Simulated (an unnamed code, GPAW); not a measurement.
# Polarising Cl/Pt(100) with a field along the normal

The dipole of the cell at several fields, atoms fixed. What does the strongest field give, and what length does the slope stand for?

How it was computed: GPAW 26.7.0, plane waves (400 eV), PAW setups, PBE, 6×6 mesh, a dipole layer in the vacuum; geometry relaxed without an applied field with the unnamed code. The cell's area is 30.73 Å², and e/ε0 = 180.95 V Å.

The runs, one held back:

| field (V/Å) | dipole (e Å) |
| --- | --- |
| −0.2 | −0.2525 |
| −0.1 | −0.0917 |
| −0.05 | −0.0116 |
| 0.05 | 0.1490 |
| 0.1 | 0.2294 |
| 0.2 | 0.3902 |
| 0.3 | ? |

To predict: What is the dipole at 0.3 V/Å?

Worked answer. A line through the 6 points has the slope α = 1.606 e Å per V/Å and the intercept p₀ = 0.0688 e Å (r.m.s. residual 9.7e−05). At 0.3 V/Å it gives p = 0.0688 + 1.606 × 0.3 = 0.5507 e Å; the run gives 0.5511 e Å, so the response stays linear to 0.1 % of the induced part. Dividing by ε0 and the area: α/(ε0 A) = 1.606 × 180.95 / 30.73 = 9.46 Å, against 7.65 Å between the outer nuclei.

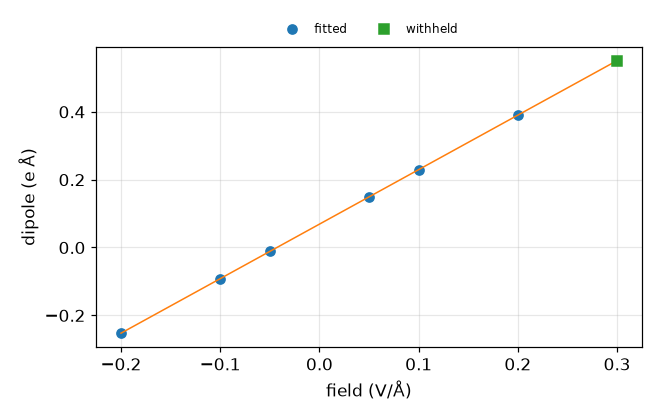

The line and the withheld run.

Caveats: This is the electronic response alone; ions that move would add to it in polar layers. No run was spin-polarised, so magnetic states weren't tested. Spin-orbit coupling is left out, which matters for the heavier atoms here.

Wall times in the study that this comes from, which may hold more runs than are used here (PBE, Pt16Cl, 17 atoms), on shared hosts:

| program | run | k-mesh | cutoff | hardware | runs | wall time |
| --- | --- | --- | --- | --- | --- | --- |
| unnamed code | relaxation of atoms | 6×6×1 | 420 eV | 4 threads of Arm Neoverse V2 | 1 | 3.2 min |
